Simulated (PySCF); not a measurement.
**C$_{3}$H$_{10}$O$_{2}$SSi (SMILES CO[SiH2]OCCS): density, localisation and related maps**

```csv
atom,x (Å),y (Å),z (Å)
C,3.3461,0.0145,0.7927
O,2.1501,-0.5117,0.3263
Si,0.7380,0.2671,0.3055
O,-0.1543,-0.9356,-0.2953
C,-1.4575,-0.8808,-0.7528
C,-2.4316,-0.3008,0.2609
S,-2.3175,1.5228,0.2445
H,3.6106,0.9253,0.2500
H,4.1277,-0.7309,0.6429
H,3.2794,0.2549,1.8566
H,0.7734,1.4458,-0.5617
H,0.3336,0.6483,1.6631
H,-1.7587,-1.9095,-0.9828
H,-1.5043,-0.2871,-1.6758
H,-2.1798,-0.6529,1.2596
H,-3.4546,-0.5751,0.0046
H,-3.1079,1.7178,1.3013
```

Geometry: GFN2-xTB.

All numbers below come from PBE0/pcSseg-1, SCF density, gas phase, non-relativistic in PySCF 2.14.0.

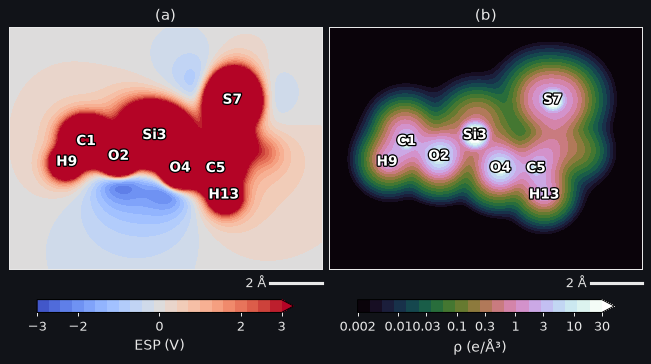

Figure 1. (a) electrostatic potential; (b) electron density on the plane of atoms O2, Si3 and O4.

> Read the bonding off the picture.

- The section cuts through C, O, Si, S and H sites.
- C–O (1.38 Å): ρ is about 2.2 e/Å³ halfway, with its minimum of 1.8 e/Å³ about 0.5 Å from C.
- Si–O (1.61 Å): the density is about 1.2 e/Å³ at the midpoint.
- C–H (1.09 Å): ρ is about 2 e/Å³ halfway.
- In this plane, outside the dense part of the molecule, the potential is most negative (−2.3 V) near O2.

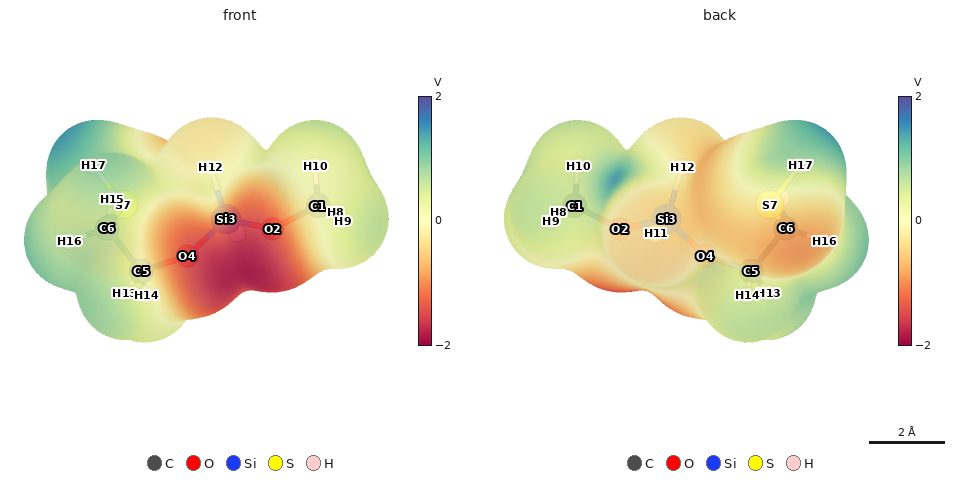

Figure 2. The molecular electrostatic potential painted on the density surface at 0.002 e/bohr³, seen from the front and from behind; red is negative and blue positive.

> Describe the electrostatic potential map.

The most negative region (about −1.9 V) lies over O2 and O4, the most positive (about +1.4 V) over Si3 and H17.

> What dipole moment does the calculation give?

Its dipole moment is 1.71 D.

The PBE0/pcSseg-1 NMR shielding run behind this (17 atoms in its input) took 37 s of wall time on one thread of Arm Neoverse V1, with a peak memory of 0.83 GiB. The host was shared with other jobs, which can slow a run.
